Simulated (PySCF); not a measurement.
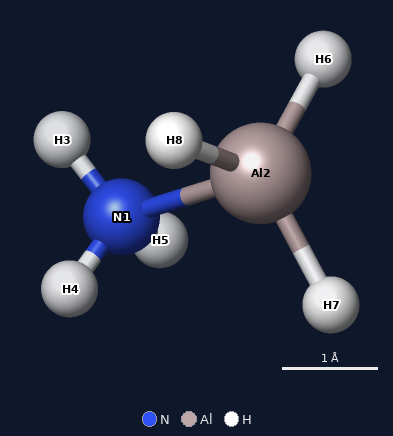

*The structure as given in the input (ball-and-stick view, seen at a tilt; atoms are numbered from 1 in the order of the input). Sticks mark near contacts.*

Run report: AlNH6, geometry relaxation

The run: geometry relaxation of AlNH6. Method and program: PBE0-D3(BJ)/def2-SVP geometry optimisation, gas phase (PySCF 2.14.0).

The input:
```
{"job": {"xc": "PBE0", "basis": "def2-SVP", "d3": "d3bj", "grid": 1, "shake": 0.01, "kind": "geom"}, "charge": 0, "multiplicity": 1}
N     -0.942280    -0.140990     0.021780
Al     1.068820     0.125340    -0.029160
H     -1.404330     0.525540     0.675400
H     -1.174130    -1.062040     0.288680
H     -1.369400     0.058620    -0.909350
H      1.091620     1.640270    -0.474920
H      1.408870    -0.970080    -1.101140
H      1.375970    -0.195790     1.476260
```

The first line tells a small driver script what to run in PySCF; the rest is the geometry in Å.

Hardware: 1 CPU thread, shared host.

Launched with:
```bash
OMP_NUM_THREADS=1 python <driver script> task.json out
```

Output:
```
step   0  E = -300.48939376  max force = 0.048453
step   1  E = -300.49146935  max force = 0.011311
step   2  E = -300.49213758  max force = 0.003973
step   3  E = -300.49245177  max force = 0.004046
step   4  E = -300.49261516  max force = 0.002771
step   5  E = -300.49267258  max force = 0.000549
step   6  E = -300.49267901  max force = 0.000196
optimisation converged
```

Trajectory as extended XYZ (Å, eV, eV/Å), 7 frames, from step=0 to step=6:
```
8
Properties=species:S:1:pos:R:3:forces:R:3 step=0 energy=-8176.73289
N    -0.9423   -0.1410    0.0218   -0.7095   2.4916  -0.8234
Al    1.0688    0.1253   -0.0292   -0.0180   0.1359  -0.0149
H    -1.4043    0.5255    0.6754    0.4117  -0.6536  -0.3876
H    -1.1741   -1.0620    0.2887   -0.5225  -1.5441   0.4406
H    -1.3694    0.0586   -0.9093    0.3984  -0.3568   0.7727
H     1.0916    1.6403   -0.4749    0.0728   0.3772  -0.1261
H     1.4089   -0.9701   -1.1011    0.1887  -0.3455  -0.3586
H     1.3760   -0.1958    1.4763    0.1784  -0.1048   0.4974
8
Properties=species:S:1:pos:R:3:forces:R:3 step=1 energy=-8176.78937
N    -0.9838   -0.1277    0.0306    0.0496  -0.5816  -0.1937
Al    1.0781    0.1207   -0.1085    0.0107  -0.0575  -0.1135
H    -1.2244    0.5054    0.7815   -0.3487   0.2129   0.3431
H    -1.2311   -1.0811    0.3290    0.1145   0.3462  -0.0141
H    -1.5799    0.0909   -0.7719    0.2105   0.0819   0.0231
H     1.1233    1.6767   -0.5203   -0.0104  -0.0418   0.0210
H     1.4689   -0.9656   -1.2269    0.0035   0.0193   0.0289
H     1.4038   -0.2387    1.4338   -0.0298   0.0206  -0.0948
8
Properties=species:S:1:pos:R:3:forces:R:3 step=2 energy=-8176.80755
N    -0.9800   -0.1275    0.0397    0.0331   0.0330   0.2043
Al    1.0796    0.1183   -0.1133   -0.0332  -0.0236  -0.0453
H    -1.2635    0.5044    0.7927   -0.1016  -0.0772  -0.0613
H    -1.2253   -1.0752    0.3329    0.0157   0.0360  -0.0021
H    -1.5478    0.0966   -0.7776    0.0754   0.0328  -0.0719
H     1.1180    1.6721   -0.5206    0.0020  -0.0019  -0.0111
H     1.4672   -0.9695   -1.2280   -0.0111   0.0040  -0.0034
H     1.4068   -0.2387    1.4215    0.0198  -0.0030  -0.0091
8
Properties=species:S:1:pos:R:3:forces:R:3 step=3 energy=-8176.81610
N    -0.9780   -0.1254    0.0535    0.0089   0.2080   0.1757
Al    1.0783    0.1178   -0.1099   -0.0192   0.0145   0.0120
H    -1.3108    0.4972    0.7954    0.0157  -0.0623  -0.0920
H    -1.2240   -1.0730    0.3349   -0.0303  -0.1182  -0.0227
H    -1.5087    0.1017   -0.7876    0.0211  -0.0283  -0.0614
H     1.1179    1.6682   -0.5262   -0.0023   0.0133  -0.0130
H     1.4509   -0.9680   -1.2301   -0.0269  -0.0166  -0.0147
H     1.4296   -0.2380    1.4172    0.0331  -0.0105   0.0162
8
Properties=species:S:1:pos:R:3:forces:R:3 step=4 energy=-8176.82055
N    -0.9756   -0.1223    0.0651   -0.0242   0.1425   0.0905
Al    1.0774    0.1206   -0.1019   -0.0005   0.0256   0.0445
H    -1.3495    0.4923    0.7927    0.0489  -0.0265  -0.0615
H    -1.2224   -1.0752    0.3296   -0.0210  -0.0916  -0.0293
H    -1.4702    0.1016   -0.7991   -0.0060  -0.0362  -0.0281
H     1.1149    1.6693   -0.5274   -0.0003   0.0064  -0.0094
H     1.4185   -0.9700   -1.2287   -0.0231  -0.0138  -0.0139
H     1.4620   -0.2357    1.4171    0.0262  -0.0063   0.0071
8
Properties=species:S:1:pos:R:3:forces:R:3 step=5 energy=-8176.82211
N    -0.9752   -0.1206    0.0708   -0.0214   0.0264   0.0106
Al    1.0769    0.1241   -0.0931    0.0104   0.0157   0.0283
H    -1.3701    0.4903    0.7882    0.0236   0.0008  -0.0148
H    -1.2215   -1.0786    0.3224   -0.0016  -0.0223  -0.0105
H    -1.4486    0.0978   -0.8071   -0.0083  -0.0135  -0.0036
H     1.1139    1.6711   -0.5268   -0.0003   0.0012  -0.0010
H     1.3905   -0.9705   -1.2260   -0.0104  -0.0070  -0.0059
H     1.4891   -0.2331    1.4189    0.0080  -0.0014  -0.0030
8
Properties=species:S:1:pos:R:3:forces:R:3 step=6 energy=-8176.82229
N    -0.9754   -0.1207    0.0708   -0.0101  -0.0049  -0.0076
Al    1.0772    0.1257   -0.0905    0.0048   0.0044   0.0082
H    -1.3714    0.4907    0.7863    0.0036   0.0035   0.0008
H    -1.2208   -1.0800    0.3203    0.0031   0.0017   0.0006
H    -1.4469    0.0953   -0.8089   -0.0010  -0.0029   0.0020
H     1.1138    1.6726   -0.5252    0.0004  -0.0005   0.0005
H     1.3824   -0.9708   -1.2248   -0.0022  -0.0007  -0.0021
H     1.4960   -0.2322    1.4193    0.0014  -0.0006  -0.0024
```

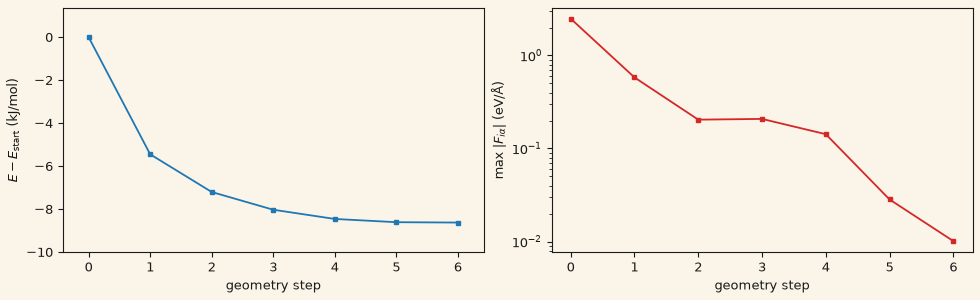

*Progress of the relaxation, step by step (steps are counted from 0).*

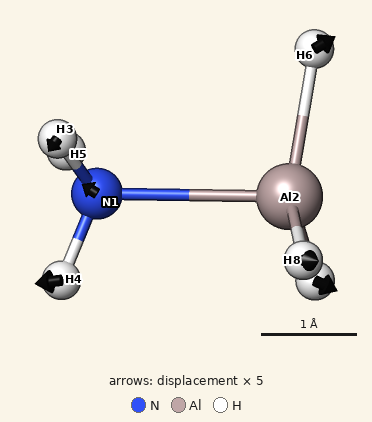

*The starting structure with the displacements as black arrows, magnified 5 times (ball-and-stick view, seen at a tilt). The two geometries are laid on each other by the best rigid fit.*

After 6 geometry steps the energy has fallen by 8.63 kJ/mol. The largest force component goes from 2.5 to 0.01 eV/Å. The largest move after the best rigid fit is that of H4, 0.062 Å. By element the largest moves are H 0.062 Å, N 0.038 Å, Al 0.013 Å. Among the contacts that change: N1–Al2 2.029 → 2.074 Å, Al2–H7 1.570 → 1.607 Å, N1–H4 0.987 → 1.021 Å, Al2–H6 1.579 → 1.607 Å. Among the angles that change: H3–N1–H5 104.8° → 107.3°. (Atoms are counted from 1 in the order of the input.)

Key numbers:

| quantity | value |
| --- | --- |
| outcome | converged |
| total energy | −300.492679 hartree |
| dipole moment | 5.75 D |
| point group | C3v |
| wall time | 9.2 s |
| peak memory | 0.29 GiB |

Hardware: one thread of Arm Neoverse N1. The machine was shared with other jobs.
